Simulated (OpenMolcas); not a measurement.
**How methods differ on CH3BClFO (methoxychlorofluoroborane)**

CH3BClFO has 8 atoms, charge 0, and is taken as a singlet. SMILES: `COB(F)Cl`. The coordinates come from a PBE0-D4/def2-TZVP relaxation. This is one conformer, not always the lowest.

Each level gives the HOMO–LUMO gap (eV). The values are calculated.

```
         level           kind     program  value (eV)  CPU time
    HF/cc-pVDZ   Hartree–Fock  OpenMolcas       17.61      13 s
  BLYP/cc-pVDZ            GGA  OpenMolcas        7.41      48 s
revPBE/cc-pVDZ            GGA  OpenMolcas        7.47      51 s
 M06-L/cc-pVDZ       meta-GGA  OpenMolcas        8.19      65 s
r2SCAN/cc-pVDZ       meta-GGA  OpenMolcas        8.23      64 s
 BHLYP/cc-pVDZ  global hybrid  OpenMolcas       12.56      47 s
  PBE0/cc-pVDZ  global hybrid  OpenMolcas       10.02      47 s
B2PLYP/cc-pVDZ  double hybrid  OpenMolcas       12.87      38 s
```

The values span 7.41 to 17.61 eV. Orbital gaps aren't excitation energies, and those of double hybrids come from the SCF part alone; they tend to grow with the share of exact exchange. CPU times are rough (shared hosts): they show what a rung costs within a factor of a few.

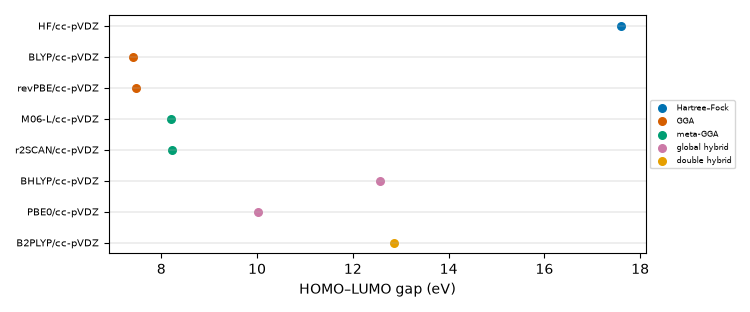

The values of the table, level by level.

Run times: 8 timed runs behind this (inputs of 8 atoms) took 14 to 65 s of wall time each (median 48 s), on one thread of Intel Xeon Platinum 8259CL (Skylake/Cascade Lake). Launch command of the longest: `pymolcas calc.inp > calc.log`. The machines were shared, so the times are rough.
